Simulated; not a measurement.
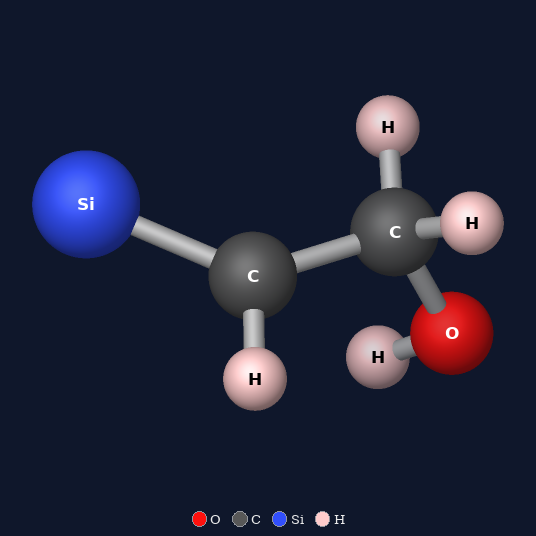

Every bond is drawn as one stick, whatever its order.

The geometry was computed by an optimisation with PBE0-D4/def2-TZVP. No frequency run is at hand to confirm it as a minimum.

Give the formula.

Answer. C₂H₄OSi, 8 atoms: 2 carbon, 4 hydrogen, 1 oxygen and 1 silicon.

What is the point group of this geometry?

Answer. C1.

The PBE0-D4/def2-TZVP run behind this (8 atoms in its input) took 61 s (wall time) on 2 threads of Arm Neoverse V2. The host was shared, so the time is rough. The program was a development build.
